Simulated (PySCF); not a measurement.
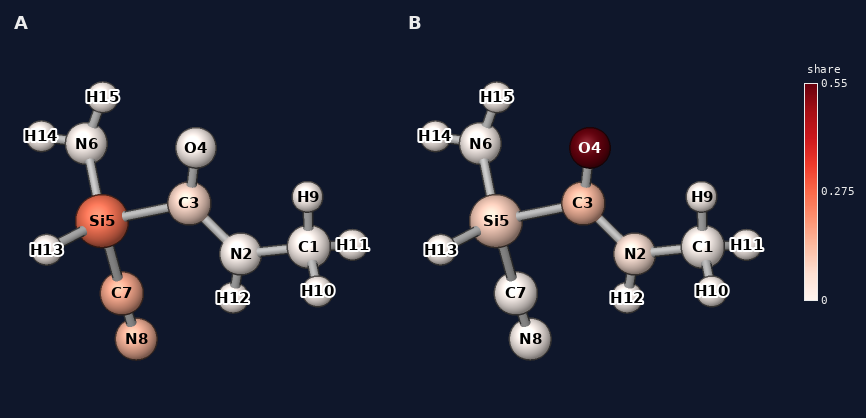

Each panel colours the atoms by their Löwdin share in one orbital (up to four of the largest shares; other atoms are shown as zero). The computed structure is the end point of a GFN2-xTB optimisation. No frequency run is at hand to confirm it as a minimum. Method: CAM-B3LYP/def2-SVPD (PySCF 2.14.0).

> The panels show the HOMO, LUMO, in some order. Which is which?

A: LUMO, 0.07 eV; Si5 0.26, C7 0.16, N8 0.15, C3 0.08
B: HOMO, −8.85 eV; O4 0.55, C3 0.14, Si5 0.10, N2 0.06

The geometry is semi-empirical. Around Si such bond lengths and angles can be off by a tenth of an ångström or more and by several degrees, and values that hang on the shape move with them.

The TDDFT CAM-B3LYP/def2-SVPD run behind this (15 atoms in its input) took 2 min (wall time) on one thread of Arm Neoverse N1, with a peak memory of 1 GiB. The host was shared with other jobs.
